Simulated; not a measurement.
**Run report: GaH₂O, single-point calculation**

The run: single-point calculation of GaH₂O, multiplicity 2. Method and program: HF/def2-TZVPP, UHF.

The geometry was optimised with B3LYP/def2-SVP.

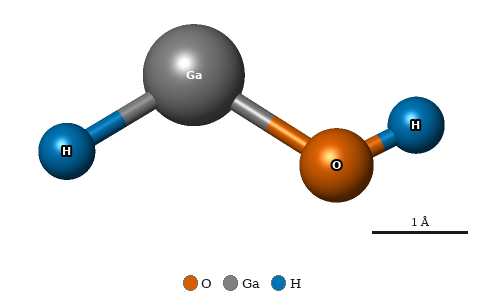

Figure 1. The input geometry (ball-and-stick view, seen at a tilt). Sticks mark near contacts.

The input
```yaml
crystal:
  periodic: [false, false, false]
  atoms:
    - {symbol: O, position_ang: [-1.114575, 0.507409, -0.481672]}
    - {symbol: Ga, position_ang: [0.518648, 0.098995, 0.174506]}
    - {symbol: H, position_ang: [-1.714988, -0.232682, -0.643010]}
    - {symbol: H, position_ang: [1.433415, 1.409179, 0.404076]}
basis:
  gaussian: {orbitals: def2-TZVPP}
hamiltonian: {xc: hf}
magnetization: {spin_polarized: true, initial_magnetization: 1}
```

Hardware: 1 thread of Arm Neoverse V2, 128 GiB of memory available, shared host.

Run as:
```bash
dft run job.yaml --threads 1 --pin off --max-ram 3480MiB --events-out events.jsonl --progress --plain --runs-dir runs
```

What the program printed
```
Functional definition: HF
  name "HF"
  exchange = exact_x
  correlation = 0
782 factors; their error is unknown
mean field evaluation 1: about -54399.4401 eV, gradient 2.9e1 eV
mean field evaluation 2: about -54400.9474 eV, gradient 2.4e1 eV
mean field evaluation 4: about -54402.9976 eV, gradient 9.2e-1 eV
mean field evaluation 8: about -54403.0180 eV, gradient 1.4e-1 eV
mean field evaluation 16: about -54400.2661 eV, gradient 2.9e1 eV
mean field -54403.84013029 eV, -1999.3042485410 hartree, gradient 1.5e-5 eV, S^2 0.761152; 0 other end points of the search recorded, 0 dependent functions left out
reference -54403.84013029 eV, -1999.3042485410 hartree; 21, 20 occupied and 86, 87 virtual orbitals, 782 factors
Total energy: -54403.84013029 eV, -1999.3042485410 hartree
```

Key numbers

| quantity | value |
| --- | --- |
| outcome | converged |
| total energy | −1999.304249 hartree |
| basis functions | 107 |
| ⟨S²⟩ | 0.761 |
| SCF solution under orbital rotations | stable |
| wall time | 1.6 s |
| peak memory | 0.18 GiB |
